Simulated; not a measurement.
**Swapping CH3 for F on Ge: the atomisation energy**

Gas-phase molecules. On one Ge centre, n of the CH3 ligands are replaced by F. The atomisation energy (no zero-point term) y in kJ/mol at CCSD(T)/def2-TZVPP. Shapes: PBE0-D4/def2-TZVP. Programs: an electronic-structure code.

| molecule | n | y (kJ/mol) |
| --- | --- | --- |
| Ge(CH3)4 | 0 | 6193 |
| Ge(CH3)3F | 1 | 5136 |
| Ge(CH3)2F2 | 2 | 4076 |
| Ge(CH3)F3 | 3 | ? |
| GeF4 | 4 | 1888 |

Question: Fit y = c + s·n to the known rows and predict Ge(CH3)F3.

Answer: 
1. Means of the 4 rows: n = 1.75000, y = 4323.2.
2. Σ(Δn)² = 8.75, Σ(Δn·Δy) = -9422.8, so the slope is -9422.8/8.75 = -1076.9.
3. Intercept: 4323.2 − (-1076.9) × 1.75000 = 6207.8. The largest residual of the fit is 22.
4. Ge(CH3)F3: 6207.8 + (-1076.9) × 3 = 2977 kJ/mol.

The run gave 2999 kJ/mol, so the prediction is off by -22 kJ/mol, about the largest residual. The steps per swap are -1057, -1060, -1077, -1111 kJ/mol. The slope is the difference between a Ge–F and a Ge–CH3 bond with the ligands’ own bonds. Other levels give for Ge(CH3)F3: wB97X-V/def2-TZVPP 3062; MP2/def2-SVP 2965; CCSD(T)/def2-SVP 2871 kJ/mol. Coupled cluster in double- or triple-zeta sets underbinds by a few per cent against its basis-set limit. Relativity is left out for Ge. Outer-core shells of Ge are correlated, in sets that cover them unevenly.

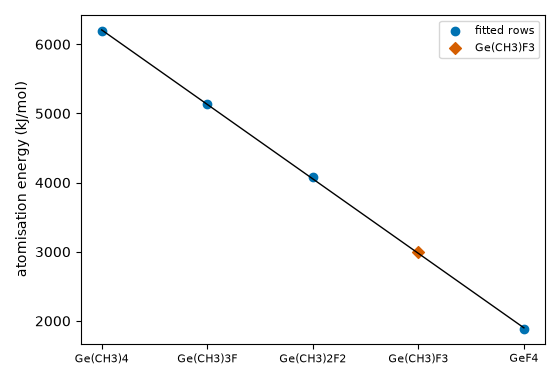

The fitted line, with the withheld member.

Timing: 15 timed runs behind this (inputs of 5 to 17 atoms) took 1.1 s to 15 min of wall time each (median 6 s), on 2 to 4 threads of various AMD EPYC, Arm Neoverse and Intel Xeon processors, plus one NVIDIA H100 GPU for 3 of the runs. The hosts and some GPUs were shared, and the program was a development build.
